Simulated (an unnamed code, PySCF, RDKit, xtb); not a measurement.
**Which structure has the formula Si2PNH8?**

Task: start from the formula Si2PNH8, draw up candidate structures, narrow them down in stages, and characterise the one that lies lowest at 298.15 K.

Plan: many cheap relaxations first (GFN2-xTB), then density-functional screening, relaxation at B3LYP/6-31G*, vibrations and a final energy. The numbers are computed, not measured.

7 further runs of the same task are left out: 7 set aside as unsound or not needed.

## (1) Possible bonding patterns

All bonding patterns within simple valence rules are listed by program: one Lewis structure each, at most two rings and one unusual centre or charged pair. O–O, O–halogen and N–halogen bonds and N–N–N chains are not drawn. That gives 39 candidates.

c045 N[Si@H-](=[SiH2])[P@H3+]; c093 N[SiH-][P@H2+][SiH3]; c112 [SiH3][NH+]([SiH3])[PH-]; c115 [SiH2-][N@H+]([SiH3])P; c169 [SiH3][SiH-][NH2+]P; c260 [NH-][P@H2+][SiH2][SiH3]; c265 NP([SiH3])[SiH3]; c266 [NH3+][P-][SiH2][SiH3]; c288 N=[Si@H-]([SiH3])[P@H3+]; c309 [NH3+][SiH-][SiH2]P; c337 N[P@H2+][SiH-][SiH3]; c370 [SiH3]N([SiH3])P; c376 [SiH2-][NH2+][SiH2]P; c390 [SiH3][SiH2][NH2+][PH-]; c396 N[SiH2][P@H][SiH3]; c423 N[P@H](=[SiH2])[SiH3]; c425 N=[PH]([SiH3])[SiH3]; c434 [NH3+][Si-]([SiH3])P; c483 [SiH3]N[SiH2]P; c503 N[Si@H]([SiH3])P; c513 N[SiH2][P@H2+][SiH2-]; c527 N[Si@@H-](=[SiH2])[P@H3+]; c531 [SiH3]N[SiH-][P@H3+]; c552 [SiH3][NH2+][SiH-]P; c633 N[SiH2][SiH2]P; c653 [SiH3][N-][P@H2+][SiH3]; c701 [SiH3][NH2+][P-][SiH3]; c703 N=[Si@@H-]([SiH3])[P@H3+]; c722 [NH3+][SiH-][P@H][SiH3]; c725 [SiH3][SiH2]NP; c740 [NH3+][Si@H-]([SiH3])=P; c785 [NH3+][Si@H-](=[SiH2])P; c807 N[SiH2][SiH-][P@H3+]; c850 N[P@H][SiH2][SiH3]; c905 [SiH2-][P@H2+]N[SiH3]; c921 N[Si-]([SiH3])[P@H3+]; c944 [SiH3][SiH2][N-][P@H3+]; c954 [SiH3]N[P@H][SiH3]; c978 [SiH2-][NH2+][P@H][SiH3].

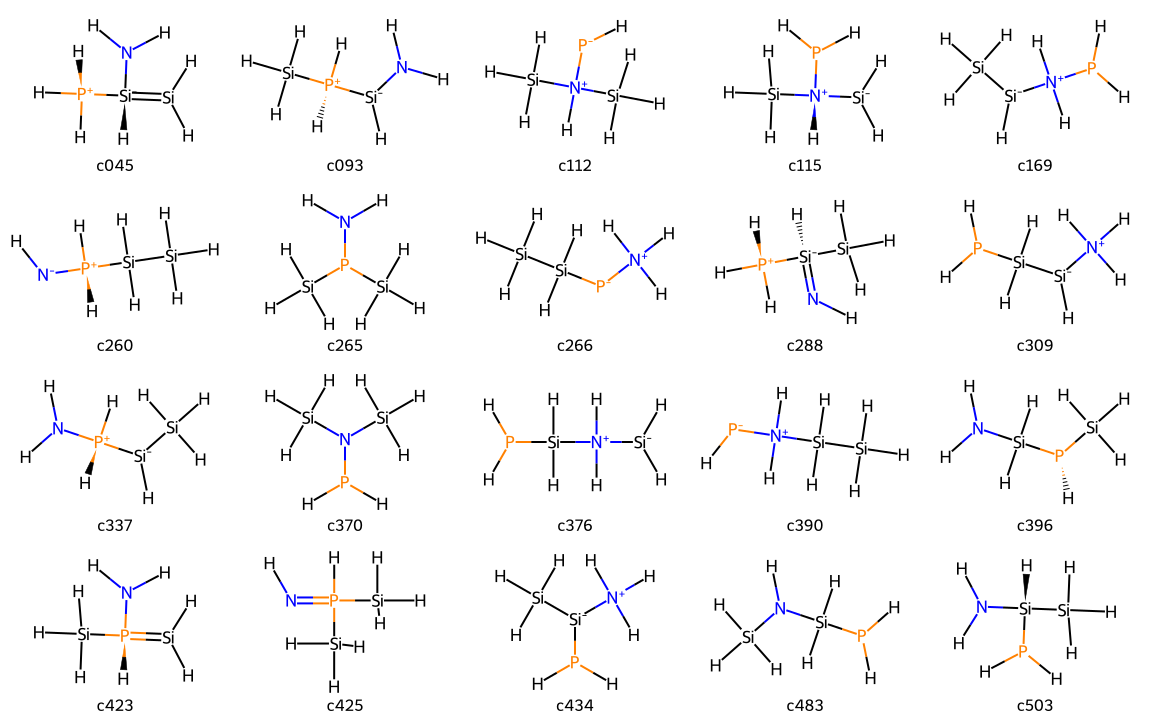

Structural formulas of the candidates (the first 20).

Candidates are built by distance geometry, with a force field where one applies, in up to four conformers (letters a to d). 3 starts with atoms placed at random are added, to find patterns that the rules miss.

## (2) First filter: tight binding

All 79 starts are relaxed the same way. One of them, c785a (enumerated, embedded by distance geometry and MMFF94), in full:

start.xyz reads:

```xyz
12
c785a
N      0.319347     1.004754    -1.579457
P      3.289598     0.543564    -0.917494
Si     1.274438    -0.338592    -1.031783
Si     0.571068    -1.221165     0.980500
H      0.358380     1.772857    -0.827716
H      0.733780     1.417758    -2.427261
H     -0.683157     0.735177    -1.681321
H      1.129880    -1.251936    -2.167077
H      0.686194    -0.136339     1.978004
H     -0.967044    -1.349229     0.762914
H      3.980140    -0.695645    -0.616607
H      3.241373     0.995966     0.442057
```

Started as:

```
xtb start.xyz --gfn 2 --opt
```

What it wrote (excerpt; [...] marks lines left out):

```text
* xtb version 6.7.1
[...]
          :  # basis functions                  42          :
[...]
          :  # electrons                        26          :
[...]
          :  Hamiltonian                  GFN2-xTB          :
[...]
          :  net charge                          0          :
          :  unpaired electrons                  0          :
[...]
   *** convergence criteria satisfied after 16 iterations ***
[...]
   *** GEOMETRY OPTIMIZATION CONVERGED AFTER 27 ITERATIONS ***
[...]
   *** convergence criteria satisfied after 3 iterations ***
[...]
         ::                     SUMMARY                     ::
         :::::::::::::::::::::::::::::::::::::::::::::::::::::
         :: total energy             -12.891270289794 Eh    ::
         :: gradient norm              0.000163447571 Eh/a0 ::
         :: HOMO-LUMO gap              1.804531886793 eV    ::
         ::.................................................::
         :: SCC energy               -13.012429075201 Eh    ::
         :: -> isotropic ES            0.029865894054 Eh    ::
         :: -> anisotropic ES         -0.014943607206 Eh    ::
         :: -> anisotropic XC         -0.000104361405 Eh    ::
         :: -> dispersion             -0.009420949902 Eh    ::
         :: repulsion energy           0.121158785408 Eh    ::
         :: add. restraining           0.000000000000 Eh    ::
         :: total charge               0.000000000000 e     ::
         :::::::::::::::::::::::::::::::::::::::::::::::::::::
[...]
        13        2.0000           -0.3068811              -8.3507 (HOMO)
        14                         -0.2405658              -6.5461 (LUMO)
[...]
          | TOTAL ENERGY              -12.891270289794 Eh   |
          | GRADIENT NORM               0.000163447571 Eh/α |
          | HOMO-LUMO GAP               1.804531886793 eV   |
           -------------------------------------------------
[...]
```

## (3) The minima found

79 of the 79 relaxations converged; 4 ended on a minimum already found. 75 distinct structures remain, the lowest 22 here:

```
label  start             SMILES after     spin  energy (kcal/mol)
c370a  drawn         [SiH3]N([SiH3])P  singlet                0.0
c483b  drawn           [SiH3]N[SiH2]P  singlet                4.8
c483c  drawn           [SiH3]N[SiH2]P  singlet                5.9
c483a  drawn           [SiH3]N[SiH2]P  singlet                6.3
c954a  drawn       [SiH3]N[P@H][SiH3]  singlet               11.4
c954b  drawn       [SiH3]N[P@H][SiH3]  singlet               12.7
c954c  drawn       [SiH3]N[P@H][SiH3]  singlet               13.7
c396b  drawn       N[SiH2][P@H][SiH3]  singlet               19.9
c396a  drawn       N[SiH2][P@H][SiH3]  singlet               20.9
c653b  drawn  [SiH3][N-][P@H2+][SiH3]  singlet               22.8
c653a  drawn  [SiH3][N-][P@H2+][SiH3]  singlet               23.0
c725a  drawn           [SiH3][SiH2]NP  singlet               23.6
c725b  drawn           [SiH3][SiH2]NP  singlet               23.7
c725c  drawn           [SiH3][SiH2]NP  singlet               23.8
c265a  drawn         NP([SiH3])[SiH3]  singlet               28.3
c531c  drawn   [SiH3][NH][SiH][PH3] ‡  singlet               32.1
c531a  drawn   [SiH3][NH][SiH][PH3] ‡  singlet               32.1
c531b  drawn   [SiH3][NH][SiH][PH3] ‡  singlet               32.1
c633a  drawn           N[SiH2][SiH2]P  singlet               32.9
c633b  drawn           N[SiH2][SiH2]P  singlet               32.9
c633c  drawn           N[SiH2][SiH2]P  singlet               33.1
c503a  drawn         N[Si@H]([SiH3])P  singlet               34.6
```

‡ marks the bonded skeleton alone, with all bonds drawn single: no Lewis structure was assigned that passes a check against the bond lengths.

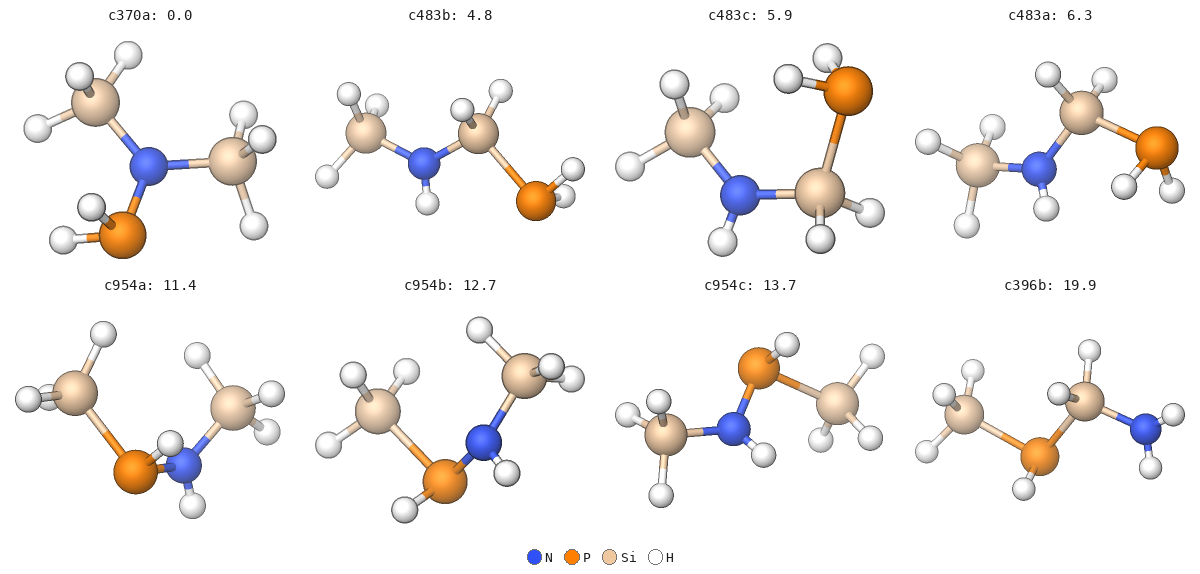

The 8 lowest minima that did not fall apart, with their GFN2-xTB energies in kcal/mol.

## (4) Single points on the low minima

A choice of the minima (the low ones first, few conformers of a pattern, up to a cap) and the lowest that fell apart get a single point at r2SCAN-D4/def2-SVP on the tight-binding geometry, and one at HF/STO-3G for comparison. The lowest singlets are also tried as triplets at the same geometry (label ending in t). Within 30 kcal/mol but not screened, among others: c483a, c954c, c725c. The first, c370a:

input.yaml reads:

```yaml
crystal:
  periodic: [false, false, false]
  atoms:
    - {symbol: "N", position_ang: [1.034242, 0.100097, -0.809959]}
    - {symbol: P, position_ang: [1.519694, 0.634441, -2.365173]}
    - {symbol: Si, position_ang: [-0.532991, 0.693272, -0.289318]}
    - {symbol: Si, position_ang: [2.220696, -0.643748, 0.233811]}
    - {symbol: H, position_ang: [-1.383137, 0.670882, -1.475768]}
    - {symbol: H, position_ang: [-0.406469, 2.055832, 0.240304]}
    - {symbol: H, position_ang: [-0.986989, -0.221663, 0.754288]}
    - {symbol: H, position_ang: [1.485552, -1.149285, 1.385580]}
    - {symbol: H, position_ang: [2.851752, -1.712019, -0.547035]}
    - {symbol: H, position_ang: [3.222266, 0.357917, 0.618932]}
    - {symbol: H, position_ang: [2.710430, 1.303370, -2.002455]}
    - {symbol: H, position_ang: [2.265197, -0.506979, -2.721709]}
basis:
  gaussian:
    orbitals: def2-SVP
hamiltonian:
  xc: {name: r2SCAN}
  dispersion: d4
scf:
  lower_state_search: off
```

Started as:

```
dft run input.yaml --threads 1 --pin off --max-ram 2610MiB --events-out events.jsonl --progress --plain --runs-dir runs
```

What it wrote (excerpt; [...] marks lines left out):

```text
Warning: RAYON_NUM_THREADS=1 ignored (pool sized by the plan → 1); use --threads N
Functional definition: r2SCAN
  name "r2SCAN"
[...]
1235 factors; their error is unknown
[...]
mean field -26652.64591554 eV, -979.4666715837 hartree, gradient 6.9e-6 eV, S^2 0.000000; 0 other end points of the search recorded, 0 dependent functions left out
reference -26652.64592673 eV, -979.4666719952 hartree; 29, 29 occupied and 79, 79 virtual orbitals, 1235 factors
Total energy: -26652.72758901 eV, -979.4696730285 hartree
Checks for a lower state left out: stability, starts, cluster_reference, orbital_swaps, neighbouring_geometries, increment
```

It took 3.9 s on 1 thread of Arm Neoverse V2, shared host; peak memory 0.13 GiB.

Relative energies in kcal/mol, each column from its lowest structure that stays in one piece:

```csv
label,SMILES,spin,GFN2-xTB,HF/STO-3G,r2SCAN-D4/def2-SVP
c483c,[SiH3]N[SiH2]P,singlet,5.9,0.2,0.0
c483b,[SiH3]N[SiH2]P,singlet,4.8,0.0,1.2
c396a,N[SiH2][P@H][SiH3],singlet,20.9,6.0,3.7
c396b,N[SiH2][P@H][SiH3],singlet,19.9,7.8,5.4
c370a,[SiH3]N([SiH3])P,singlet,0.0,8.1,12.0
c954a,[SiH3]N[P@H][SiH3],singlet,11.4,14.0,20.1
c725a,[SiH3][SiH2]NP,singlet,23.6,14.4,23.2
c725b,[SiH3][SiH2]NP,singlet,23.7,14.4,23.2
c954b,[SiH3]N[P@H][SiH3],singlet,12.7,16.8,24.5
c265a,NP([SiH3])[SiH3],singlet,28.3,20.4,24.6
c653a,[SiH3][N-][P@H2+][SiH3],singlet,23.0,102.1,43.8
c653b,[SiH3][N-][P@H2+][SiH3],singlet,22.8,101.6,44.7
c783,N=[SiH2].[SiH3]P,singlet,39.4,102.7,60.6
c396at,N[SiH2][P@H][SiH3],triplet,–,–,126.9
c483ct,[SiH3]N[SiH2]P,triplet,–,–,131.4
```

Measured from c483c, GFN2-xTB misplaces c653b by 28 kcal/mol against r2SCAN-D4/def2-SVP, so minima dropped on its energies alone could hide the lowest isomer.

## (5) Relaxing the best candidates

5 candidates are relaxed at B3LYP/6-31G* (chosen among the lowest in one piece). The first, c483c:

input.yaml reads:

```yaml
crystal:
  periodic: [false, false, false]
  atoms:
    - symbol: N
      position_ang: [-1.495764, -1.780163, -0.514704]
    - symbol: P
      position_ang: [1.248454, -1.397627, 1.302520]
    - symbol: Si
      position_ang: [-1.763102, -0.075223, -0.727556]
    - symbol: Si
      position_ang: [-0.119273, -2.662305, 0.062152]
    - symbol: H
      position_ang: [-3.100325, 0.026590, -1.308147]
    - symbol: H
      position_ang: [-0.749539, 0.490918, -1.622308]
    - symbol: H
      position_ang: [-1.693511, 0.583247, 0.579100]
    - symbol: H
      position_ang: [-2.219887, -2.367075, -0.898238]
    - symbol: H
      position_ang: [-0.620940, -3.760479, 0.894099]
    - symbol: H
      position_ang: [0.673806, -3.178523, -1.062207]
    - symbol: H
      position_ang: [1.274351, -0.333448, 0.419321]
    - symbol: H
      position_ang: [0.244263, -0.819894, 2.056729]
basis:
  gaussian: {orbitals: 6-31G_st_-spherical.json}
hamiltonian: {xc: {name: B3LYP}}
scf: {lower_state_search: "off"}
relax: {f_tol: 0.003}
```

The basis set 6-31G* is read from a file made from the Basis Set Exchange's data (not shown).

Started as:

```
dft run input.yaml --threads 1 --pin off --max-ram 2610MiB --events-out events.jsonl --progress --plain --runs-dir runs
```

What it wrote (excerpt; [...] marks lines left out):

```text
Warning: RAYON_NUM_THREADS=1 ignored (pool sized by the plan → 1); use --threads N
[...]
Functional definition: B3LYP
  name "B3LYP"
[...]
955 factors; integrals over basis functions are off by at most 6.4e-4 eV
[...]
mean field -26665.18639108 eV, -979.9275255596 hartree, gradient 6.0e-6 eV, S^2 0.000000; 0 other end points of the search recorded, 0 dependent functions left out
[...]
Atom 8 at    -0.360159    -3.856725     0.241348 Å, force     0.000096    -0.000392     0.000175 eV/Å
Atom 9 at     0.639125    -2.305706    -1.359014 Å, force     0.000195     0.000331    -0.000911 eV/Å
Atom 10 at     1.395898    -0.407658     1.252342 Å, force    -0.000174     0.000827    -0.000310 eV/Å
Atom 11 at     0.532119    -1.736073     2.605669 Å, force    -0.000647     0.000222     0.000684 eV/Å
Dipole moment:    -0.346086     0.058585     0.076739 e Å
Checks for a lower state left out: stability, starts, cluster_reference, orbital_swaps, neighbouring_geometries, increment
```

Wall time 2.2 min (1 thread of Arm Neoverse V2, shared host); peak memory 0.16 GiB.

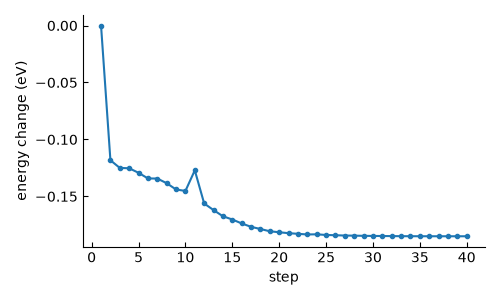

Energy along the run, all evaluated steps.

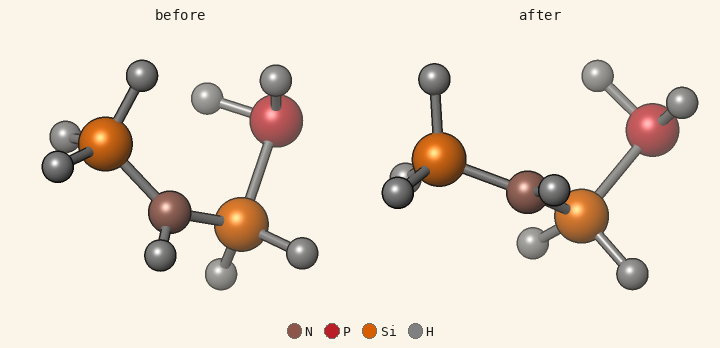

Before and after, at one scale.

After the run. Bond lengths: N1–Si3 1.746 Å, N1–Si4 1.745 Å, P2–Si4 2.282 Å, Si3–H5 1.489 Å, Si3–H6 1.484 Å, Si3–H7 1.492 Å, N1–H8 1.017 Å, Si4–H9 1.489 Å, Si4–H10 1.485 Å, P2–H11 1.425 Å, P2–H12 1.426 Å. Some angles: Si3–N1–Si4 129.2°, N1–Si4–P2 119.2°, N1–Si3–H5 110.2°, N1–Si3–H6 107.3°, N1–Si3–H7 113.7°, Si3–N1–H8 115.4°, Si4–N1–H8 114.7°, N1–Si4–H9 108.3°, N1–Si4–H10 107.5°, P2–Si4–H9 105.3°.

## (6) After refinement

```
label     spin  r2SCAN-D4/def2-SVP (kcal/mol)  B3LYP/6-31G*, relaxed (kcal/mol)     time
c483c  singlet                            0.0                               0.0  2.2 min
c483b  singlet                            1.2                               0.3  1.9 min
c396a  singlet                            3.7                               6.5     45 s
c396b  singlet                            5.4                               6.7  2.3 min
c370a  singlet                           12.0                              11.2     51 s
```

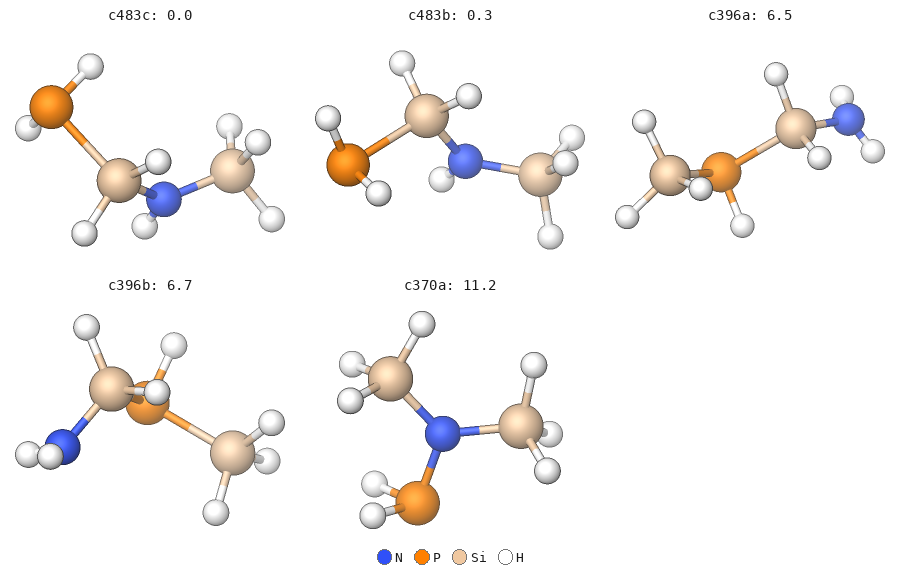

The relaxed structures, with energies at B3LYP/6-31G* in kcal/mol.

## (7) Vibrations and thermal terms

The lowest few in one piece go on as finalists (c370a drops out). Harmonic vibrations at B3LYP/6-31G* test each finalist and give the zero-point energy and the thermal terms. The first, c483c:

input.yaml reads:

```yaml
basis:
  gaussian: {orbitals: 6-31G_st_-spherical.json}
crystal:
  periodic: [false, false, false]
  atoms:
    - symbol: "N"
      position_ang: [-1.562066, -1.559572, -0.173250]
    - symbol: P
      position_ang: [1.466255, -1.803842, 1.530357]
    - symbol: Si
      position_ang: [-1.946089, -0.144881, -1.121802]
    - symbol: Si
      position_ang: [-0.054244, -2.429445, -0.051490]
    - symbol: H
      position_ang: [-3.309326, -0.272379, -1.706083]
    - symbol: H
      position_ang: [-0.932968, -0.048122, -2.202461]
    - symbol: H
      position_ang: [-1.922004, 1.125200, -0.339806]
    - symbol: H
      position_ang: [-2.268009, -1.834781, 0.504950]
    - symbol: H
      position_ang: [-0.360159, -3.856725, 0.241348]
    - symbol: H
      position_ang: [0.639125, -2.305706, -1.359014]
    - symbol: H
      position_ang: [1.395898, -0.407658, 1.252342]
    - symbol: H
      position_ang: [0.532119, -1.736073, 2.605669]
hamiltonian: {xc: {name: B3LYP}}
scf: {lower_state_search: "off"}
phonons: {}
```

The basis set 6-31G* is read from a file made from the Basis Set Exchange's data (not shown).

Started as:

```
dft run input.yaml --threads 1 --pin off --max-ram 2610MiB --events-out events.jsonl --progress --plain --runs-dir runs
```

What it wrote (excerpt; [...] marks lines left out):

```text
Warning: RAYON_NUM_THREADS=1 ignored (pool sized by the plan → 1); use --threads N
[... 2 set-up lines as earlier in the session ...]
[...]
954 factors; integrals over basis functions are off by at most 6.8e-4 eV
[...]
mean field -26665.37139394 eV, -979.9343242893 hartree, gradient 3.6e-6 eV, S^2 0.000000; 0 other end points of the search recorded, 0 dependent functions left out
[...]
Atom 11 at     0.532119    -1.736073     2.605669 Å, force    -0.000581     0.000130     0.000713 eV/Å
Dipole moment:    -0.346091     0.058589     0.076735 e Å
Vibrations: 32.77 55.17 142.09 183.03 218.71 375.22 420.25 439.86 604.93 643.04 671.23 712.13 799.48 857.85 894.49 913.09 934.86 941.50 975.52 1011.46 1129.44 1235.05 2221.60 2233.75 2242.56 2259.40 2273.36 2391.77 2403.47 3546.52 cm⁻¹, zero-point energy 2.093076 eV
Checks for a lower state left out: stability, starts, cluster_reference, orbital_swaps, neighbouring_geometries, increment
```

Run time: 3.5 min. Hardware: 1 thread of Arm Neoverse V2, shared host; peak memory 0.16 GiB.

## (8) Zero-point energy and free-energy terms

At 298.15 K and 1 atm, ideal gas, rigid rotor and harmonic oscillator:

```csv
label,SMILES,spin,point group,lowest mode (cm⁻¹),zero-point (kcal/mol),G − E (kcal/mol)
c483c,[SiH3]N[SiH2]P,singlet,C1,33,48.3,26.6
c483b,[SiH3]N[SiH2]P,singlet,C1,36,48.3,26.6
c396a,N[SiH2][P@H][SiH3],singlet,C1,46,49.4,28.0
c396b,N[SiH2][P@H][SiH3],singlet,C1,42,49.5,28.1
```

Chiral structures get −RT ln 2 for their mirror image.

## (9) Last filter: a higher level

Each finalist gets a single point at CCSD(T)/def2-SVP + MP2/def2-TZVPP - MP2/def2-SVP.

c483c, CCSD(T)/def2-SVP:

input.yaml, as its differences from that of step 7:

```diff
@@ -1,3 +1 @@
-basis:
-  gaussian: {orbitals: 6-31G_st_-spherical.json}
 crystal:
@@ -5,3 +3,3 @@
   atoms:
-    - symbol: "N"
+    - symbol: N
       position_ang: [-1.562066, -1.559572, -0.173250]
@@ -29,4 +27,4 @@
       position_ang: [0.532119, -1.736073, 2.605669]
-hamiltonian: {xc: {name: B3LYP}}
-scf: {lower_state_search: "off"}
-phonons: {}
+basis:
+  gaussian: {orbitals: def2-SVP}
+correlation: {method: ccsd_t, frozen_orbitals: {Si: 5, P: 5, "N": 1, H: 0}}
```

Started as:

```
dft run input.yaml --threads 1 --pin off --max-ram 2610MiB --events-out events.jsonl --progress --plain --runs-dir runs
```

What it wrote (excerpt; [...] marks lines left out):

```text
Warning: RAYON_NUM_THREADS=1 ignored (pool sized by the plan → 1); use --threads N
Functional definition: HF
  name "HF"
[...]
1048 factors; integrals over basis functions are off by at most 1.1e-3 eV
[...]
mean field -26597.09078997 eV, -977.4250583758 hartree, gradient 2.0e-6 eV, S^2 0.000000; 0 other end points of the search recorded, 0 dependent functions left out
16 core orbitals not correlated: weight in the atoms' cores, before any rotation towards them, 1.000 or more for the frozen orbitals, at most 0.000 for the correlated occupied ones
reference -26597.09078997 eV, -977.4250583758 hartree; 13, 13 occupied and 79, 79 virtual orbitals, 1048 factors
second order -13.41841243 eV of doubles, -0.00000000 eV of singles
cycle   1  -14.69045590 eV  change    -1.3e0 eV  update   9.6e-2
[...]
cycle   9  -15.28686313 eV  change   -2.4e-7 eV  update   1.1e-5
perturbative correction -0.41682561 eV, -0.0153180587 hartree
Total energy: -26612.79447871 eV, -978.0021582927 hartree
```

Run time: 11 s. Hardware: 1 thread of Arm Neoverse V2, shared host; peak memory 0.43 GiB.

(Part 1 of 2 ends here.)
